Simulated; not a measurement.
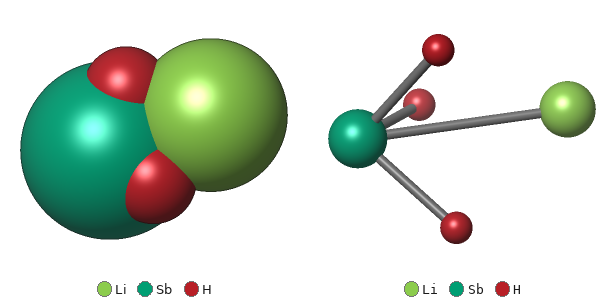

Both panels show the same species.

Charge +1, singlet. The computed structure is the end point of a PBE0-D4/def2-TZVP optimisation.

Give the formula.

Answer. H3LiSb(+), 5 atoms: 3 hydrogen, 1 lithium and 1 antimony.

How many sets of symmetry-equivalent atoms are there?

Answer. 3: 1 Li, 1 Sb, 3 H.

Count the bonded pairs by element.

Answer. 3 Sb–H, 1 Li–Sb. Sticks follow a distance rule.

Give the symmetry (Schoenflies symbol).

Answer. C3v.

More results for the same structure follow; atom numbers are the same in all pictures, views and colours differ.

Geometry

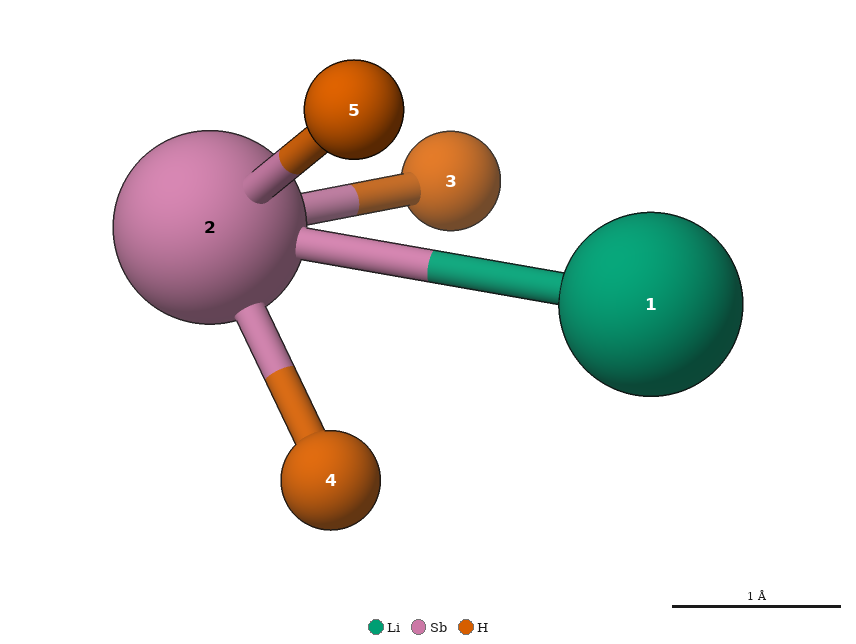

Give the bond lengths.

```tsv
bond	length (Å)
Li1–Sb2	2.774
Sb2–H3	1.735
Sb2–H4	1.735
Sb2–H5	1.735
```

Electronic properties

Level of theory: RKS PBE0-D4/def2-TZVPPD, core potentials on Sb.

What is the HOMO energy (Kohn–Sham orbital)?

Answer. −13.33 eV.

Estimate the HOMO–LUMO gap.

Answer. 7.73 eV.

Charges

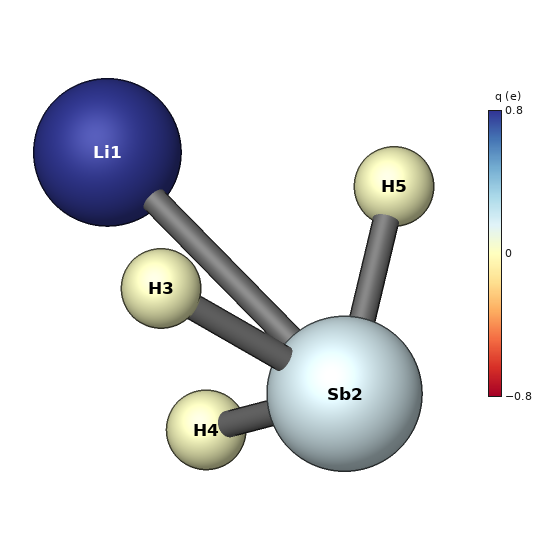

Atoms are coloured by their Mulliken charges. Method: RKS PBE0-D4/def2-TZVP, core potentials on Sb.

Give the Mulliken charges atom by atom.

| atom | value (e) |
| --- | --- |
| Li1 | 0.79 |
| Sb2 | 0.18 |
| H3 | 0.01 |
| H4 | 0.01 |
| H5 | 0.01 |

Vibrations

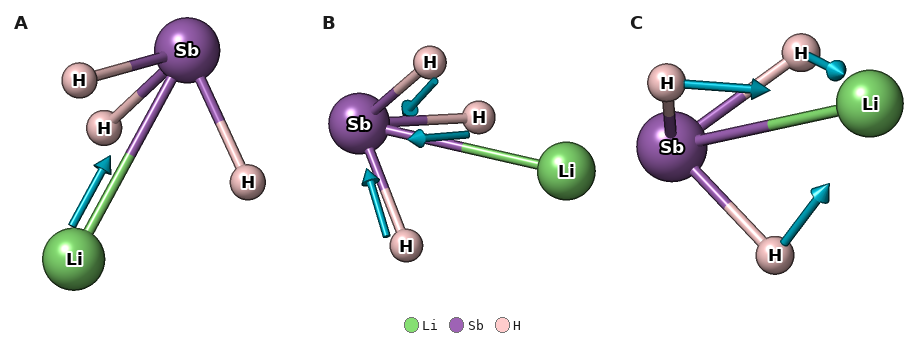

3 normal modes of one molecule or complex, as arrows. Harmonic vibrations computed with RKS PBE0-D4/def2-TZVP, core potentials on Sb at a stationary point of the same level.

Match the panels to the wavenumbers 296 cm⁻¹, 860 cm⁻¹, 1888 cm⁻¹.

Answer. A: 296 cm⁻¹, Li–Sb stretching
B: 1888 cm⁻¹, in-phase stretching of 3 Sb–H bonds
C: 860 cm⁻¹, angle bending

Mulliken values depend strongly on the basis set and can even reverse the polarity of a bond.

Wall time of the runs with 5 atoms in the input: PBE0-D4/def2-TZVPPD, 1.4 s; PBE0-D4/def2-TZVP relaxation, 7.5 s; PBE0-D4/def2-TZVP vibrational analysis, 25 s. They ran on 2 threads of Intel Xeon Platinum 8259CL. Launch command: `dft run in.yaml --threads 2 --pin off --events-out ev --progress --plain --max-ram 5222MiB`. Each time covers all that its run computed. The hosts were shared with other jobs. The program was a development build.
